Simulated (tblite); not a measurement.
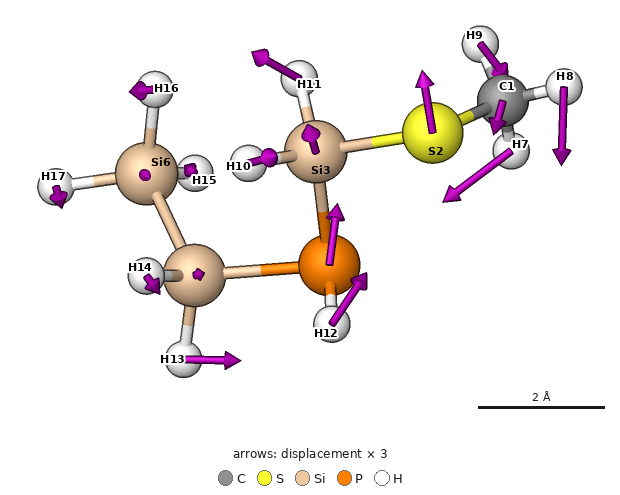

A relaxation of CH11PSSi3. The starting structure is drawn; purple arrows show the displacements, 3 times their true length. The two geometries are superimposed by the best rigid fit.

A ball-and-stick model, seen at a tilt.

Computed with GFN2-xTB geometry optimisation, gas phase in tblite 0.8.0. 

What happened in the run?

Answer. After 81 geometry steps the energy has fallen by 16.0 kJ/mol. The atom that moves furthest after the best rigid fit is an H atom (0.47 Å). By element the largest moves are H 0.47 Å, S 0.35 Å, P 0.35 Å, Si 0.22 Å, C 0.20 Å. Near-neighbour distances that change, for instance: H–Si 1.496 → 1.463 Å, H–P 1.400 → 1.377 Å, P–Si 2.220 → 2.241 Å, Si–Si 2.295 → 2.317 Å. Bond angles that change, for instance: P–Si–H 110.5° → 116.8°, S–Si–H 108.8° → 103.0°, P–Si–Si 114.4° → 109.1°. Among other motions, groups turn about S–Si by about 25°.

The GFN2-xTB geometry optimisation behind this (17 atoms in its input) took 1.4 s of wall time on one thread of Arm Neoverse N1, with a peak memory of 0.18 GiB. The host was shared with other jobs.
